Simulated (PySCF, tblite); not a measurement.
**C2H9BrSi2: geometry, infrared bands and NMR shifts**

What infrared bands and NMR shifts should C2H9BrSi2 (`C[SiH](C)[SiH2]Br`) show?

Computed with tblite 0.8.0 and PySCF 2.14.0, with density-fitted response routines of our own, on a single molecule in the gas phase. Atoms count from 0, in the outputs and in this text.

## (1) The molecule as given

14 atoms, charge 0, multiplicity 1; geometry from: force field or distance geometry start.

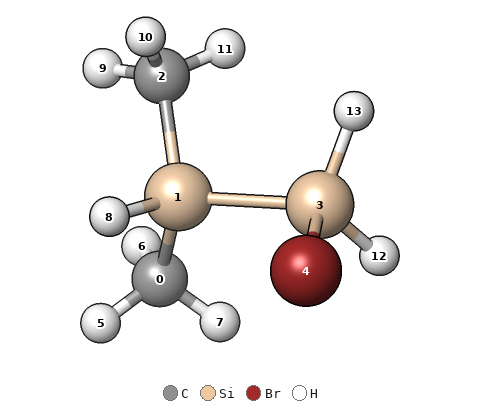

The starting geometry (carbon grey, silicon light orange, bromine red, hydrogen white), atoms numbered.

## (2) Relaxing the molecule with GFN2-xTB

What the job is given:

```
{"job": {"kind": "relax", "xc": "GFN2-xTB", "basis": "xTB"}, "charge": 0, "multiplicity": 1}
C     -1.471800    -1.147400    -0.329600
Si    -0.179700    -0.071100     0.441600
C     -0.490000     1.753400     0.190200
Si     1.865000    -0.466900    -0.391700
Br     3.007900    -1.547100     1.255300
H     -1.981400    -1.717900     0.492700
H     -2.263900    -0.576700    -0.853200
H     -0.984900    -1.864600    -0.996500
H     -0.213700    -0.321600     1.914600
H     -1.559700     2.004500     0.300500
H      0.046400     2.288200     1.004800
H     -0.084200     2.083000    -0.790200
H      1.796900    -1.248200    -1.609300
H      2.512400     0.831800    -0.651200
```

Launch:

```sh
$ OMP_NUM_THREADS=1 python probes_run.py task.json out
```

This one command runs all jobs of the session in turn.

Standard output:

```text
step      E/eV     max force
  0    -447.00792    1.613
  1    -447.12128    0.673
  2    -447.16948    0.471
  3    -447.20231    0.511
  4    -447.25873    0.617
  5    -447.29121    0.483
  6    -447.31404    0.336
  7    -447.32714    0.264
  8    -447.33685    0.284
  9    -447.34368    0.269
 10    -447.34873    0.177
 11    -447.35232    0.161
 12    -447.35501    0.199
 13    -447.35751    0.174
 14    -447.35966    0.117
 15    -447.36118    0.091
 16    -447.36251    0.110
 17    -447.36413    0.138
 18    -447.36598    0.119
 19    -447.36763    0.105
 20    -447.36887    0.089
 21    -447.36995    0.104
 22    -447.37121    0.132
 23    -447.37251    0.107
 24    -447.37346    0.064
 25    -447.37406    0.066
 26    -447.37462    0.065
 27    -447.37533    0.085
 28    -447.37608    0.087
 29    -447.37665    0.054
 30    -447.37701    0.048
 31    -447.37735    0.068
 32    -447.37781    0.080
 33    -447.37844    0.077
 34    -447.37918    0.093
 35    -447.37984    0.089
 36    -447.38040    0.077
 37    -447.38088    0.090
 38    -447.38133    0.092
 39    -447.38179    0.082
 40    -447.38217    0.061
 41    -447.38238    0.038
 42    -447.38247    0.025
 43    -447.38253    0.025
 44    -447.38263    0.033
 45    -447.38284    0.057
 46    -447.38322    0.080
 47    -447.38376    0.087
 48    -447.38422    0.065
 49    -447.38452    0.036
 50    -447.38475    0.042
 51    -447.38498    0.052
 52    -447.38526    0.050
 53    -447.38556    0.051
 54    -447.38585    0.044
 55    -447.38616    0.069
 56    -447.38643    0.079
 57    -447.38675    0.052
 58    -447.38698    0.031
 59    -447.38711    0.029
 60    -447.38731    0.038
 61    -447.38745    0.031
 62    -447.38756    0.027
 63    -447.38764    0.028
 64    -447.38775    0.026
 65    -447.38786    0.025
 66    -447.38792    0.016
 67    -447.38796    0.015
 68    -447.38799    0.017
 69    -447.38806    0.026
 70    -447.38817    0.030
 71    -447.38831    0.032
 72    -447.38836    0.023
 73    -447.38847    0.033
 74    -447.38852    0.031
 75    -447.38890    0.031
 76    -447.38911    0.034
 77    -447.38942    0.033
 78    -447.38954    0.027
 79    -447.38964    0.025
 80    -447.38974    0.026
 81    -447.38989    0.027
 82    -447.39005    0.038
 83    -447.39023    0.038
 84    -447.39048    0.041
 85    -447.39075    0.049
 86    -447.39107    0.040
 87    -447.39133    0.034
 88    -447.39159    0.034
 89    -447.39175    0.037
 90    -447.39208    0.041
 91    -447.39240    0.045
 92    -447.39210    0.114
 93    -447.39282    0.049
 94    -447.39304    0.050
 95    -447.37816    0.551
 96    -447.39342    0.043
 97    -447.39369    0.042
 98    -447.38592    0.478
 99    -447.39453    0.060
100    -447.39527    0.056
101    -447.37833    0.491
102    -447.39551    0.034
103    -447.39691    0.074
104    -447.38992    0.553
105    -447.39914    0.086
106    -447.40056    0.065
107    -447.38896    0.708
108    -447.40451    0.034
109    -447.40668    0.037
110    -447.39505    0.650
111    -447.40975    0.040
112    -447.41131    0.047
113    -447.41064    0.294
114    -447.41337    0.058
115    -447.41397    0.066
116    -447.41487    0.116
117    -447.41549    0.074
118    -447.41695    0.055
119    -447.41775    0.050
120    -447.41822    0.075
121    -447.41845    0.122
122    -447.41871    0.084
123    -447.41911    0.036
124    -447.41988    0.081
125    -447.42071    0.130
126    -447.42133    0.112
127    -447.42198    0.057
128    -447.42244    0.074
129    -447.42271    0.053
130    -447.42309    0.055
131    -447.42340    0.049
132    -447.42386    0.050
133    -447.42426    0.062
134    -447.42484    0.049
135    -447.42524    0.057
136    -447.42574    0.044
137    -447.42632    0.039
138    -447.42669    0.050
139    -447.42687    0.038
140    -447.42706    0.032
141    -447.42721    0.027
142    -447.42729    0.020
143    -447.42742    0.018
144    -447.42748    0.018
145    -447.42754    0.014
146    -447.42757    0.012
147    -447.42760    0.011
148    -447.42761    0.008
```

Along the way: (not every step is listed)

```tsv
step	energy from step 0 (eV)	largest force (eV/Å)
0	0.0000	1.6133
1	-0.1134	0.6729
2	-0.1616	0.4713
3	-0.1944	0.5105
4	-0.2508	0.6168
5	-0.2833	0.4833
6	-0.3061	0.3360
7	-0.3192	0.2636
8	-0.3289	0.2840
21	-0.3620	0.1042
34	-0.3713	0.0932
47	-0.3758	0.0873
60	-0.3794	0.0376
73	-0.3805	0.0331
86	-0.3832	0.0399
99	-0.3866	0.0603
112	-0.4034	0.0470
125	-0.4128	0.1302
138	-0.4188	0.0497
143	-0.4195	0.0179
144	-0.4196	0.0182
145	-0.4196	0.0145
146	-0.4196	0.0122
147	-0.4197	0.0108
148	-0.4197	0.0079
```

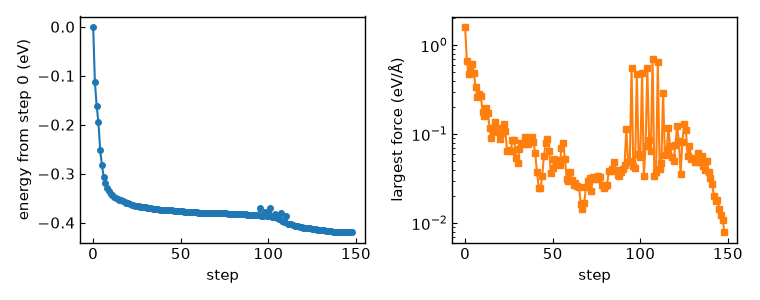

Energy and largest force along the relaxation.

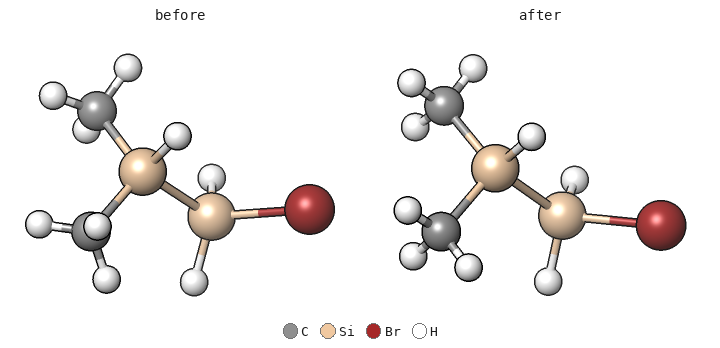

The geometry before (left) and after (right).

Close pairs (by a distance rule), those that changed most:

```tsv
bond	before (Å)	after (Å)	change (Å)
Si1–Si3	2.243	2.321	+0.077
C0–Si1	1.850	1.903	+0.052
Si3–Br4	2.277	2.238	-0.039
C0–H5	1.123	1.086	-0.037
Si1–C2	1.868	1.901	+0.034
C2–H10	1.112	1.086	-0.026
C2–H11	1.111	1.087	-0.024
C0–H6	1.108	1.087	-0.020
```

The next job starts from the end point, and lists it.

## (3) Harmonic vibrations with GFN2-xTB

What the job is given:

```
{"job": {"kind": "ir", "xc": "GFN2-xTB", "basis": "xTB"}, "charge": 0, "multiplicity": 1}
C     -1.460239    -1.143582    -0.341964
Si    -0.165662    -0.060281     0.535590
C     -0.633051     1.770534     0.323850
Si     1.917562    -0.415713    -0.423194
Br     3.170375    -1.695204     0.919848
H     -2.454331    -0.964491     0.057815
H     -1.496623    -0.937646    -1.409102
H     -1.246374    -2.201623    -0.219610
H     -0.168140    -0.388430     1.973141
H     -1.611215     1.973866     0.749585
H      0.079326     2.427669     0.814815
H     -0.671288     2.053613    -0.725187
H      1.961468    -1.172574    -1.674268
H      2.777513     0.753390    -0.603485
```

Standard output:

```text
mode    cm-1     km/mol
  1     -12.4      2.83
  2      78.0      6.32
  3     119.9      0.24
  4     125.2      0.43
  5     127.6      0.15
  6     152.6      5.93
  7     195.3      6.01
  8     371.3     13.85
  9     374.1     22.87
 10     467.9      8.68
 11     598.3    342.19
 12     607.3     25.29
 13     616.1     52.77
 14     697.7    132.29
 15     711.9    378.22
 16     752.4     10.89
 17     793.6      7.07
 18     801.6    274.33
 19     822.5    124.63
 20     829.0    111.77
 21     848.6    116.49
 22    1375.3     15.61
 23    1379.1      5.55
 24    1483.9      0.11
 25    1487.1      0.98
 26    1489.9      0.18
 27    1493.0      1.48
 28    2162.8    222.16
 29    2244.1    342.35
 30    2266.0    169.94
 31    3021.6      5.89
 32    3025.6     44.26
 33    3033.6     11.33
 34    3035.1     39.14
 35    3039.6     10.66
 36    3041.2     24.43
```

The strongest bands and the atoms that carry them (share of the mass-weighted mode):

```tsv
cm⁻¹	km/mol	atoms
598	342.2	H8 80 %
698	132.3	C0 26 %, C2 26 %, Si1 19 %
712	378.2	H12 38 %, H13 35 %
802	274.3	H13 43 %, H12 43 %
822	124.6	H10 20 %, Si1 19 %, H7 15 %, C2 10 %
2163	222.2	H8 96 %
2244	342.4	H12 55 %, H13 41 %
2266	169.9	H13 56 %, H12 42 %
```

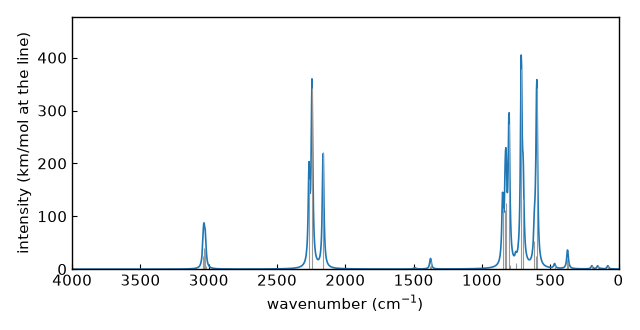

The infrared spectrum from these modes, unscaled. Lines are broadened to a width of 14 cm⁻¹ (Lorentzian).

## (4) Nuclear shieldings: PBE0/pcSseg-1

Same as in step 3 but for these lines:

```diff
@@ -1,2 +1,2 @@
-{"job": {"kind": "ir", "xc": "GFN2-xTB", "basis": "xTB"}, "charge": 0, "multiplicity": 1}
+{"job": {"kind": "nmr", "xc": "PBE0", "basis": "pcSseg-1"}, "charge": 0, "multiplicity": 1}
 C     -1.460239    -1.143582    -0.341964
```

Method: GIAO PBE0/pcSseg-1 NMR shielding, non-relativistic, gas phase.

Standard output:

```text
coarse grid: 52768 points
cycle   1  E = -3233.8228119994  dE = -1.128e+00  |g| = 7.867e-01  |ddm| = 3.307e+00
cycle   2  E = -3233.8130986192  dE =  9.713e-03  |g| = 5.532e-01  |ddm| = 7.757e-01
cycle   3  E = -3233.8725995519  dE = -5.950e-02  |g| = 1.555e-01  |ddm| = 5.588e-01
cycle   4  E = -3233.8789993477  dE = -6.400e-03  |g| = 2.349e-02  |ddm| = 1.498e-01
cycle   5  E = -3233.8790510386  dE = -5.169e-05  |g| = 2.942e-03  |ddm| = 1.606e-02
cycle   6  E = -3233.8790523377  dE = -1.299e-06  |g| = 9.244e-04  |ddm| = 5.040e-03
final grid: 107696 points
cycle   7  E = -3233.8790593276  dE = -1.619e-10  |g| = 1.148e-03  |ddm| = 3.329e-03
cycle   8  E = -3233.8790592512  dE =  7.641e-08  |g| = 1.398e-03  |ddm| = 3.104e-03
cycle   9  E = -3233.8790595808  dE = -3.296e-07  |g| = 5.605e-05  |ddm| = 1.554e-03
cycle  10  E = -3233.8790595817  dE = -9.104e-10  |g| = 1.326e-05  |ddm| = 9.314e-05
converged SCF energy = -3233.8790595817

GIAO shielding tensors (ppm)
atom      isotropic    diamagn.    paramagn.     s11        s22        s33       span
  0 C      191.216     253.455     -62.239    188.961    191.979    192.709      3.749
  1 Si     386.463     880.508    -494.045    363.984    385.720    409.684     45.700
  2 C      190.719     253.616     -62.897    185.997    192.253    193.906      7.909
  3 Si     384.049     877.632    -493.583    336.824    380.437    434.887     98.064
  4 Br    2893.298    3124.098    -230.800   2792.195   2894.962   2992.736    200.542
  5 H       31.347      30.220       1.128     26.502     28.408     39.132     12.629
  6 H       31.613      31.446       0.167     27.454     29.038     38.348     10.893
  7 H       31.255      30.344       0.911     26.146     29.270     38.349     12.202
  8 H       27.301      29.724      -2.424     24.263     26.064     31.575      7.311
  9 H       31.370      30.224       1.146     26.529     28.470     39.109     12.580
 10 H       31.380      30.405       0.975     26.367     29.091     38.684     12.317
 11 H       31.702      31.478       0.224     27.499     29.292     38.315     10.816
 12 H       26.452      28.364      -1.912     21.714     25.647     31.995     10.281
 13 H       26.473      28.296      -1.822     21.344     25.836     32.241     10.897
```

Wall time 33 s (1 thread of Arm Neoverse V1, shared host); peak memory 0.83 GiB.

The references, computed at this level on geometries of the same kind, shield at (ppm): 1H TMS 31.72, 13C TMS 186.9, 29Si TMS 349.2, 79Br HBr 2622. Their shielding less the atom's gives the shift. The references are single molecules in the gas phase. Atoms listed in one row are averaged.

```tsv
atoms	environment	σ (ppm)	δ (ppm)	δ scaled to CDCl3
C0, C2	methyl carbon bonded to Si	191.0	-4.0	-5.9
H12, H13	hydrogen on a silicon bonded to Br, Si	26.46	5.25	–
H8	hydrogen on a silicon bonded to 2 C, Si	27.30	4.42	–
H5, H6, H7, H9, H10, H11	hydrogen on a methyl carbon bonded to Si	31.44	0.27	0.36
Si3	silicon bonded to Br, Si, 2 H	384.0	-34.9	–
Si1	silicon bonded to 2 C, Si, H	386.5	-37.3	–
Br4	bromine bonded to Si	2893	-271	–
```

The scaled column applies a straight-line fit of computed shieldings to shifts measured in CDCl3, with any fitted terms for Cl, Br or S neighbours (root-mean-square error 0.16 ppm for H, 1.9 ppm for C).

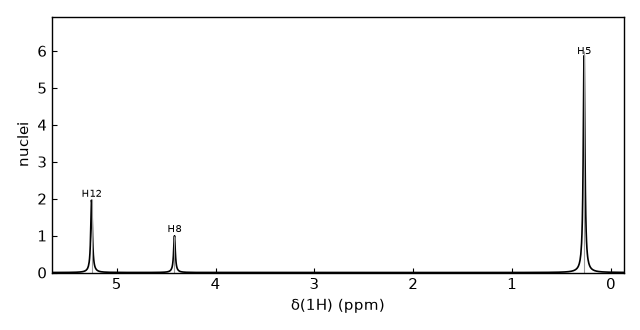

1H lines at the computed shifts, without couplings. Lines are broadened to a width of 0.02 ppm (Lorentzian).

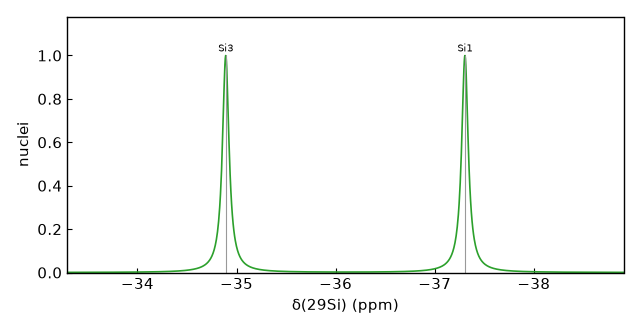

29Si lines at the computed shifts, without couplings. Lines are broadened to a width of 0.08 ppm (Lorentzian).

Charges from the same density, by scheme (e):

```tsv
atoms	Mulliken	IAO	Hirshfeld	ESP fit
C0, C2	-0.61	-0.71	-0.21	-0.69
Si1	0.42	0.65	0.30	0.84
Si3	0.45	0.41	0.23	-0.12
Br4	-0.39	-0.28	-0.15	-0.17
```

ESP fit charges:

C0 -0.73; Si1 0.84; C2 -0.64; Si3 -0.12; Br4 -0.17; H5 0.18; H6 0.17; H7 0.17; H8 -0.20; H9 0.15; H10 0.14; H11 0.16; H12 0.03; H13 0.02

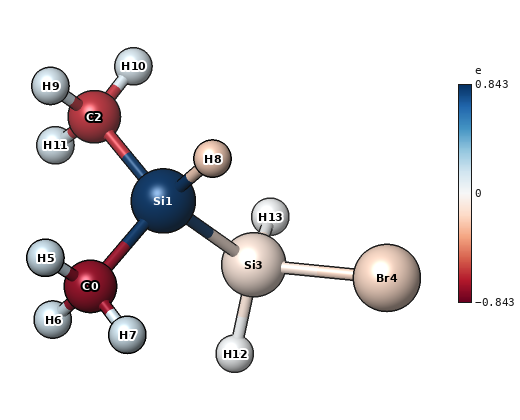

ESP fit charges, as colours on the atoms.

Mayer bond orders: C0–Si1 0.95, Si1–C2 0.95, Si1–Si3 0.88, Si3–Br4 0.88.

The fields below are evaluated on a grid from the run's orbitals.

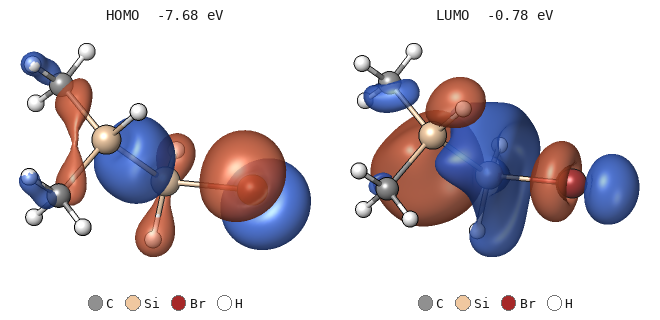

PBE0/pcSseg-1 orbitals near the gap, drawn at the value that encloses 70 % of each; the two colours are the two signs.

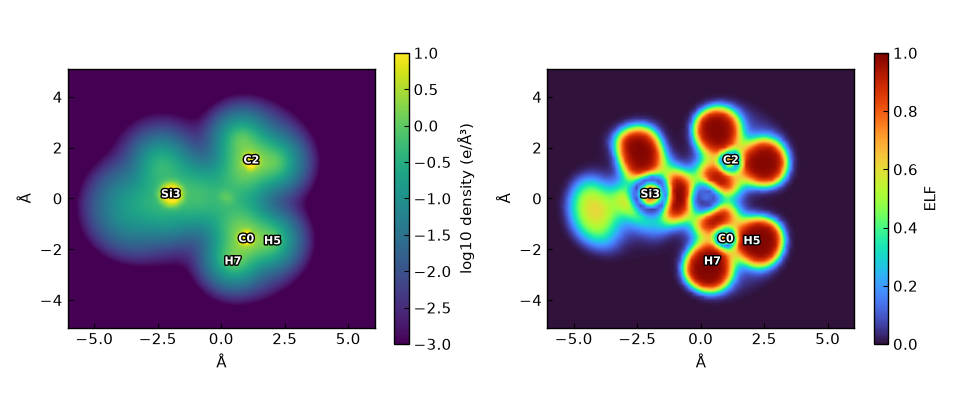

Density (left) and ELF (right) in a plane through or near 5 of the atoms.

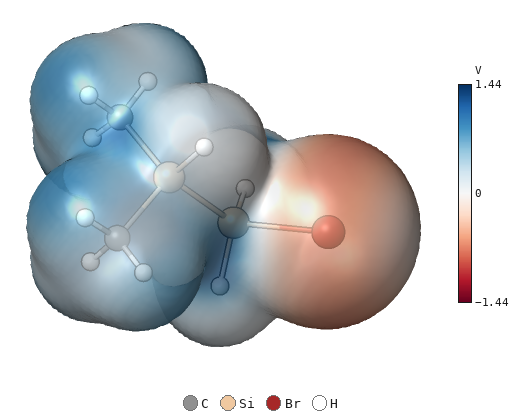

The potential that a unit positive charge feels on the 0.002 e/bohr³ surface, from -0.72 V near Br4 to 1.44 V near Si3.

## (5) Results

| quantity | value |
| --- | --- |
| strongest single infrared mode (GFN2-xTB) | 712 cm⁻¹, 378 km/mol |
| zero-point energy (GFN2-xTB) | 62.4 kcal/mol |
| 13C shifts against TMS (PBE0/pcSseg-1, means over atoms taken as alike) | -4.0 ppm |
| 1H shifts against TMS (PBE0/pcSseg-1, means over atoms taken as alike) | 5.25, 4.42, 0.27 ppm |
| 29Si shifts against TMS (PBE0/pcSseg-1) | -34.9, -37.3 ppm |
| 79Br shifts against HBr (PBE0/pcSseg-1) | -271 ppm |
| surface potential, least and greatest | -0.72 V and 1.44 V |

**Reading.** Relaxing lowered the energy by 0.420 eV in 148 steps; the close pair that moved most is Si1–Si3, from 2.243 to 2.321 Å. The lowest mode is slightly imaginary (12i cm⁻¹), a soft motion within the noise of the Hessian, so the minimum is not strictly shown. The strongest single mode, at 712 cm⁻¹, moves mainly H12 and H13. Unscaled tight-binding wavenumbers are off by several per cent, some by more. Its intensities can rank the bands wrongly. At PBE0/pcSseg-1: Shielding is most anisotropic at Br4 (span 201 ppm, paramagnetic term -231 ppm). At PBE0/pcSseg-1, counted by nearest atom on the grid, the HOMO lies on Br4 58 %; Si1, Si3 about 12 % each, the LUMO on Si3 29 %; Br4 16 %. Spin-orbit coupling is left out, which matters for shieldings and couplings at and beside the heavy atoms.
